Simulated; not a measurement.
**Single-point calculation of CmAs**

CmAs (2 atoms in the cell), computed with DFT BLYP + D3(BJ)+U, scalar-relativistic, plane waves, PAW, Ueff = 4 eV on Cm f, spin-polarised.

It belongs to a series of runs on one base structure; here: volume 24.866 Å³/atom. Figures and captions count atoms from 1; the log counts them from 0 in places.

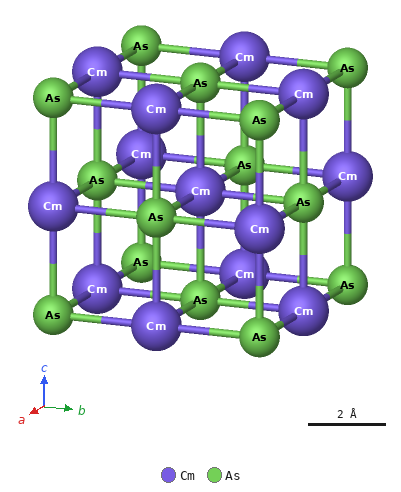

Fig. 1: The structure as given in the input (ball-and-stick view of the cell 4 times as large as that of the calculation, set on its symmetry axes, seen slightly off an axis). Near neighbours in the crystal (not all of them lie inside the picture): Cm has 6 As at 2.92 Å; As has 6 Cm at 2.92 Å.

## Key numbers

| quantity | value |
| --- | --- |
| outcome | converged |
| space group (tolerance 0.01 Å) | Fm-3m (225) |
| electrons treated | 33 |
| free energy | −21101.6964 eV |
| dispersion energy | −3.8586 eV |
| Fermi energy | 14.089 eV |
| gap on the k-point mesh | none (metallic) |
| net moment of the cell | 6.98 μB |
| integrated absolute moment | 7.20 μB |
| pressure | −2.54 GPa |
| largest force (length of the vector) | under 0.001 eV/Å |
| hardware | 4 threads of Arm Neoverse V2, 24 GiB of memory available, shared host |
| wall time | 2.3 s (CPU time 7.7 s) |
| peak memory | 0.43 GiB |

## Notes

The electronic state found may not be the lowest one. The program warns: the state was not tested for a lower one. DFT+U on an f shell has many self-consistent states, and spin–orbit coupling is left out here.

## Input file
```yaml
crystal:
  lattice:
    - [0.0, 2.9188005157, 2.9188005157]
    - [2.9188005157, 0.0, 2.9188005157]
    - [2.9188005157, 2.9188005157, 0.0]
  atoms:
    - { symbol: Cm, position: [0.5, 0.5, 0.5], spin: 7.49 }
    - { symbol: As, position: [0.0, 0.0, 0.0] }
basis:
  ecutwfc: 420
  ecutrho_ratio: 4
kpoints:
  mp_grid: { grid: [8, 8, 8] }
hamiltonian:
  xc: blyp
  dispersion: d3bj
  hubbard:
    sites:
      - { species: Cm, l: f, u_eff: 4.0, starting_ns: start.occupation_matrices }
    ns_hold: { iters: 6 }
scf:
  occupations: { method: gaussian, width: 0.05 }
  lower_state_search: "off"
output:
  forces: true
  stress: true
  eigenvalues: true
  populations: true
  hubbard: { sites: [{ species: Cm, l: f }] }
magnetization:
  spin_polarized: true
```

Launched with:
```bash
dft run input.yaml --threads 4 --pin off --max-ram 6144MiB --backend cpu --events-out ev --progress --plain --runs-dir out
```

## Log
```
Cm: projections on atomic orbitals take those of the free atom [Xe 4f14 5d10] 5f7 6s2 6p6 6d1 7s2, of charge +0.00 (hamiltonian.pseudopotentials.projection_atoms); the dataset's partial waves leave at most 1.5e-4 of an orbital's norm unspanned inside its sphere
As: projections on atomic orbitals take those of the free atom [Ar] 3d10 4s2 4p3, of charge +0.00 (hamiltonian.pseudopotentials.projection_atoms); the dataset's partial waves leave at most 1.7e-6 of an orbital's norm unspanned inside its sphere
hamiltonian.hubbard.sites[].starting_ns: atoms 0 take their starting occupation matrices from start.occupation_matrices, whose run converged (SHA-256 )
Engine: dft, aarch64-unknown-linux-gnu
Pseudopotentials: kind: paw
Pseudopotential: Cm, paw, valence charge 18, recommended cutoff 420 eV (normal), Cm.paw
Pseudopotential: As, paw, valence charge 15, recommended cutoff 420 eV (normal), As.paw
Functional definition: BLYP
  parameter beta = 0.0042
  parameter a = 0.04918
  parameter b = 0.132
  parameter c = 0.2533
  parameter d = 0.349
  exchange = b88_x(beta = beta)
  correlation = lyp_c(a = a, b = b, c = c, d = d)
Crystal: 2 atoms, lattice volume = 49.733 Å³
Basis set: ecut = 420 eV, 941 PW (Γ), exchange–correlation on 60×60×60 points (8 copies of the dense FFT grid, shifted against one another)
Bands: 25, of which v1, the nominal top of the filled ones, is band 17 counted from 1 (16 counted from 0)
Symmetry: 48 space group operations
Space group: Fm-3m (ITA 225), of the structure as read, at distance tolerance 3.7e-5 Å
Magnetic group: BNS 225.116 (UNI 1618), of the structure as read, at distance tolerance 3.7e-5 Å
k-points: 29 of 512
Non-local potential: Cm, projectors of the file, l = 0: 3, l = 1: 2, l = 2: 2, l = 3: 3
Non-local potential: As, projectors of the file, l = 0: 2, l = 1: 2, l = 2: 3, l = 3: 1
PAW form: soft (Blöchl's): semilocal exchange-correlation on the pseudo side does not see the compensation charge
PAW frozen core: Cm, regenerated for the run's functional, and the local potential with it (the file was generated under x = pbe(κ = 0.804, μ = 0.2195149727645171), c = pbe(β = 0.06672455060314922))
PAW frozen core: As, regenerated for the run's functional, and the local potential with it (the file was generated under x = pbe(κ = 0.804, μ = 0.2195149727645171), c = pbe(β = 0.06672455060314922))
PAW one-centre angular grid: Cm, 590 points (default); XC on 64 Gauss nodes
PAW one-centre angular grid: As, 590 points (default); XC on 64 Gauss nodes
Initial density: superposition of atomic densities (chi_scale 0.1, normalization cell, long waves kept (reshape's long-wave potential 0.00 eV rms))
Starting moments: Σ|m| = 7.49 μB on 1 of 2 sites
Initial wavefunctions: pseudopotential atomic-orbital guess
Functional: x = b88, c = lyp
iter 1 solved again at ethr=2.76e-3 eV; its pass at ethr=3.10e-3 eV (dr2=9.10e-1 eV) is discarded
SCF iter   1: F=—  HF=-21100.615085 eV  |F-HF|=—  |Δ(HF+E_count)|=         —  Δρ=1.23e-1 (↑1.23e-1 ↓1.16e-1)  dr2=9.20e-1  dr2_m=6.38e0  M=7.000 μB ∫|m|=7.257 μB  β_m=1.00  ethr=2.76e-3  ⟨swp⟩=1.0  Hψ=7366  notcnv=0
preconditioner: auto → Kerker (q_TF=auto, 2.548 Å⁻¹)  [metal: Δε(μ)=0.038 eV  Ē_g=12.546 eV  σ=0.050 eV  W_gap=0.39  n_scr=14 (ndim 8)  ℏωp=24.1 eV  f_vac=0.000  D(μ)=0.32/eV (n_scr^D=0)]
spin=Collinear: Kerker preconditioning applied to the charge; magnetization (m = ρ↑ − ρ↓) channel mixes plain (no charge-response kernel on spin).
SCF iter   2: F=—  HF=-21097.752862 eV  |F-HF|=—  |Δ(HF+E_count)|=    2.86e0  Δρ=2.05e-2 (↑2.05e-2 ↓1.86e-2)  dr2=4.10e-1  dr2_m=7.27e-2  M=6.969 μB ∫|m|=7.214 μB  β_m=1.00  ethr=2.76e-3  ⟨swp⟩=2.5  Hψ=3059  notcnv=0
preconditioner: auto → none  [insulator: Δε(μ)=0.106 eV  Ē_g=12.558 eV  σ=0.050 eV  W_gap=0.79  n_scr=14 (ndim 8)  ℏωp=24.1 eV  f_vac=0.000  D(μ)=0.31/eV (n_scr^D=0)  ε∞_Penn≈4.7]
SCF iter   3: F=—  HF=-21099.600421 eV  |F-HF|=—  |Δ(HF+E_count)|=    1.85e0  Δρ=6.13e-3 (↑6.13e-3 ↓4.51e-3)  dr2=4.76e-2  dr2_m=1.58e-3  M=6.973 μB ∫|m|=7.197 μB  β_m=1.00  ethr=1.24e-3  ⟨swp⟩=2.1  Hψ=2503  notcnv=0  defer=13
SCF iter   4: F=—  HF=-21100.715260 eV  |F-HF|=—  |Δ(HF+E_count)|=    1.11e0  Δρ=1.42e-3 (↑1.27e-3 ↓1.42e-3)  dr2=2.73e-3  dr2_m=1.35e-4  M=6.975 μB ∫|m|=7.196 μB  β_m=1.00  ethr=1.44e-4  ⟨swp⟩=2.2  Hψ=2993  notcnv=0  defer=27
SCF iter   5: F=—  HF=-21101.245313 eV  |F-HF|=—  |Δ(HF+E_count)|=   5.30e-1  Δρ=1.10e-3 (↑9.26e-4 ↓1.10e-3)  dr2=6.66e-4  dr2_m=3.33e-5  M=6.975 μB ∫|m|=7.198 μB  β_m=0.30  ethr=8.28e-6  ⟨swp⟩=2.5  Hψ=2875  notcnv=0  defer=27
Mixer restart at iter 5: flushing history
spin-set hold released at iteration 5 (site moments contracting): the magnetisation degrees of freedom join the quasi-Newton model from the next iteration; the mixer history was flushed
SCF iter   6: F=—  HF=-21101.475794 eV  |F-HF|=—  |Δ(HF+E_count)|=   2.30e-1  Δρ=1.16e-3 (↑5.97e-4 ↓1.16e-3)  dr2=4.40e-4  dr2_m=8.64e-5  M=6.975 μB ∫|m|=7.199 μB  β_m=0.64  ethr=2.02e-6  ⟨swp⟩=2.5  Hψ=2737  notcnv=0  defer=27
SCF iter   7: F=—  HF=-21101.696339 eV  |F-HF|=—  |Δ(HF+E_count)|=   2.21e-1  Δρ=8.22e-4 (↑8.22e-4 ↓2.33e-4)  dr2=2.04e-4  dr2_m=1.13e-4  M=6.975 μB ∫|m|=7.202 μB  β_m=0.64  ethr=1.33e-6  ⟨swp⟩=3.0  Hψ=3336  notcnv=0  defer=27
Mixer restart at iter 7: flushing history
SCF iter   8: F=—  HF=-21101.696397 eV  |F-HF|=—  |Δ(HF+E_count)|=         —  Δρ=2.05e-4 (↑1.33e-4 ↓2.05e-4)  dr2=5.72e-5  dr2_m=4.47e-6  M=6.976 μB ∫|m|=7.203 μB  β_m=0.64  ethr=6.17e-7  ⟨swp⟩=2.0  Hψ=2606  notcnv=0  defer=27
SCF iter   9: F=—  HF=-21101.696423 eV  |F-HF|=—  |Δ(HF+E_count)|=   2.54e-5  Δρ=2.58e-4 (↑2.58e-4 ↓8.21e-5)  dr2=5.80e-5  dr2_m=6.86e-6  M=6.976 μB ∫|m|=7.203 μB  β_m=0.52  ethr=1.73e-7  ⟨swp⟩=2.0  Hψ=2463  notcnv=0  defer=27
SCF iter  10: F=—  HF=-21101.696406 eV  |F-HF|=—  |Δ(HF+E_count)|=   1.70e-5  Δρ=6.44e-5 (↑6.44e-5 ↓4.87e-5)  dr2=3.59e-7  dr2_m=1.42e-6  M=6.976 μB ∫|m|=7.203 μB  β_m=0.69  ethr=1.73e-7  ⟨swp⟩=2.0  Hψ=2177  notcnv=0  defer=27
SCF iter  11: F=—  HF=-21101.696409 eV  |F-HF|=—  |Δ(HF+E_count)|=   3.76e-6  Δρ=1.39e-5 (↑1.06e-5 ↓1.39e-5)  dr2=5.67e-7  dr2_m=7.79e-9  M=6.976 μB ∫|m|=7.203 μB  β_m=0.58  ethr=3.03e-10  ⟨swp⟩=7.2  Hψ=6576  notcnv=0
SCF iter  12: F=-21101.696409 eV  HF=-21101.696409 eV  |F-HF|=5.01e-9  |Δ(HF+E_count)|=   2.56e-7  Δρ=1.73e-6 (↑1.73e-6 ↓1.59e-6)  dr2=8.39e-10  dr2_m=9.14e-10  M=6.976 μB ∫|m|=7.203 μB  ethr=3.03e-10  ⟨swp⟩=2.8  Hψ=5222  notcnv=0
SCF 1 converged in 12 iterations: F = -21101.696409 eV  dr2 = 8.39e-10
  greatest PAW one-centre occupation: 0.999 electrons in one spin orbital (limit 2), on the As atom at site 1 (counted from 0), in its partial waves of l = 2
```

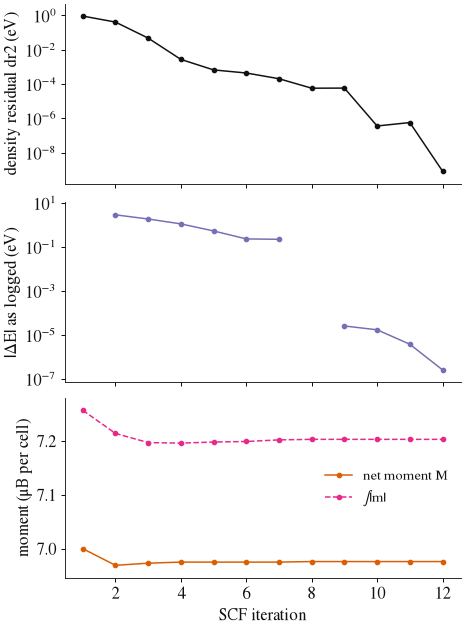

Fig. 2: Convergence of the self-consistent field: density residual dr2, size of the energy change and magnetic moment against the SCF iteration. The residual falls almost steadily, with no more than small rises. The net moment stays at 7.0 μB per cell.

```
SCF converged after 12 iterations
Magnetization: 6.9757 μB (19.9878 up, 13.0122 down)
Absolute magnetization: 7.1996 μB (∫|ρ↑−ρ↓|, with the PAW one-centre terms)
Spin contamination: 0.0429 ħ² per cell (⟨S²⟩ above its minimum at these occupations)
Per-site moments (μB) at R_I (Å): [(6.792378537911343, 1.20400521272625), (-0.10513773048102389, 1.20400521272625)]
Free energy (F): -21101.696409 eV
Harris-Foulkes:  -21101.696409 eV  (|F-HF|=5.01e-9)
Internal energy: -21101.696006 eV  (E = F + TS)
E sigma→0 (E₀):  -21101.696207 eV
Entropy (-TS):   -0.000403 eV (-0.202 meV/atom)
Fermi energy:    14.088835 eV
--- Per-component energies (eV) ---
  E_band       = -169.034555
  E_kinetic    = 464.912929
  E_local      = -3371.394618  (includes V_loc(G=0)·N_el)
  E_nonlocal   = 103.829183
  E_hartree    = 1577.608873
  E_xc         = -253.271532
  E_vxc        = -268.948429  (∫ρ·V_xc dr)
  E_hubbard    = 0.224030  (on-site DFT+U / exact-exchange correction)
  E_vhub       = -13.687035  (the Hubbard potential's part of the band-sum identity)
  E_paw        = -15789.707844  (= ΣΔE_a)
  E_vpaw       = -238.965311  (= ΣTr[D̂ρ^β])
  E_aug_tail   = 0.000011  (compensation charges beyond the density's cutoff)
  E_ewald      = -3830.233284
  E_disp       = -3.858591  (pairwise vdW)
  E_core_change = 0.194837  (= ΣΔE_core)
  E_smearing   = -0.000403  (= −TS)
  E_closure    = 0.000000  (closes the sum)
  Σ components = -21101.696409   (vs F -21101.696409, Δ=0.00e0)
--- Specified on-site occupations, and those of the state reported ---
  electrons in the specified blocks: 7.0675 specified, 7.0676 found
  site 0 (l=f) ↓: largest change of an orbital's occupation 0.0007; electrons 0.0874 specified, 0.0907 found; spectral distance 0.0014
  site 0 (l=f) ↑: largest change of an orbital's occupation 0.0007; electrons 6.9801 specified, 6.9769 found; spectral distance 0.0013
--- Forces (eV/Å), atoms counted from 1 ---
  atom   1  Cm     0.00000000    -0.00000000     0.00000000
  atom   2  As    -0.00000000     0.00000000     0.00000000
  max |Σ_I F_I| component: 4.38e-29 eV/Å
--- Stress (GPa, compression-positive) ---
       -2.537130       0.000000      -0.000000
        0.000000      -2.537130       0.000000
       -0.000000       0.000000      -2.537130
  P = ⅓ Tr σ = -2.5371 GPa (-25.371 kbar)
--- Band table (eV; the first three rows and the last of 58) ---
  k-point 0 ↑: bands = ["-37.7250", "-20.2879", "-20.2879", "-20.2719", "-20.2719", "-20.2719", "-7.5386", "-7.5386", "-7.5386", "2.8505", "8.9038", "8.9038", "8.9038", "9.0523", "9.2808", "9.2808", "9.2808", "15.1531", "15.1531", "15.1531", "15.2257", "15.2257", "15.2257", "16.2442", "16.2442"]
  k-point 1 ↑: bands = ["-37.7240", "-20.2881", "-20.2881", "-20.2719", "-20.2718", "-20.2718", "-7.5947", "-7.5420", "-7.5420", "3.0651", "8.8887", "8.9362", "8.9362", "9.0703", "9.2541", "9.2541", "9.2820", "13.4798", "13.9725", "13.9725", "15.6155", "15.6155", "15.7803", "17.6191", "17.6191"]
  k-point 2 ↑: bands = ["-37.7216", "-20.2886", "-20.2886", "-20.2718", "-20.2716", "-20.2716", "-7.7255", "-7.5500", "-7.5500", "3.6218", "8.8730", "9.0253", "9.0253", "9.1146", "9.1955", "9.1955", "9.2848", "11.6958", "12.7977", "12.7977", "16.2133", "16.3939", "16.3939", "19.6692", "19.6692"]
  k-point 28 ↓: bands = ["-34.1594", "-20.3056", "-20.3042", "-20.2891", "-20.2891", "-20.2882", "-5.2596", "-5.2596", "-5.1715", "4.1532", "11.5041", "12.3719", "12.3719", "16.1943", "16.1943", "16.8029", "16.8029", "16.8526", "17.0044", "17.0622", "18.3458", "18.3458", "18.4905", "20.4769", "20.5991"]
Occupation matrices written to [file]
--- Löwdin populations: 2 sites ---
  site symbol       q [e]    m [muB]
     0     Cm     17.7104     7.1508
     1     As     15.2620    -0.1804
  spilling = 0.000837 (of n_electrons = 33.000000)
--- Occupation matrices: 1 shell (run DFT+U table (all-electron-ortho-atomic); ε = 1.38e-2) ---
  Cm0 f_5F: site group Oh (m-3m)
  Cm0 f_5F up     Tr n = 6.9769  λ = 0.995 0.995 0.995 0.998 0.998 0.998 0.999  [7× z3 0.14 (T1u 0.43) T1u(0.43)]
  Cm0 f_5F dn     Tr n = 0.0907  λ = 0.001 0.008 0.008 0.008 0.022 0.022 0.022  [4× z(x2-y2) 0.25 (T2u 0.75) T2u(0.75) | 3× z3 0.33 (T1u 1.00) T1u(1.00)]
  specified occupation → Cm0 f_5F up: matrix, ‖Δ‖_F = 0.0013, Tr Δ = +0.0032, displaced = 0.0016, d_λ = 0.0013; orbital distance = 0.0000
  specified occupation → Cm0 f_5F dn: matrix, ‖Δ‖_F = 0.0014, Tr Δ = -0.0032, displaced = 0.0016, d_λ = 0.0014; orbital distance = 0.0000
  Tr n, λ and their labels are of the run-group-symmetrised matrices; stabiliser: 48 of 96 elements of G0×{1,Θ} (closed), max defect 3.9e-15 at τ = 2.9e-3
```

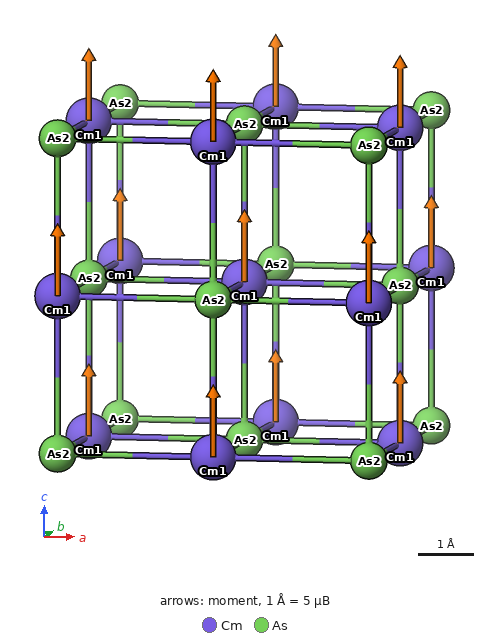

Fig. 3: Magnetic moments of the sites as orange arrows (ball-and-stick view of the cell 4 times as large as that of the calculation, set on its symmetry axes, seen slightly off an axis; atoms are numbered from 1 in the order of the input); small moments hardly show. The run is collinear, so the axis drawn is arbitrary. Site moments: Cm1 (6.79 μB); As2 (−0.11 μB). They are counted near the atoms and needn't add up to the moment of the cell.
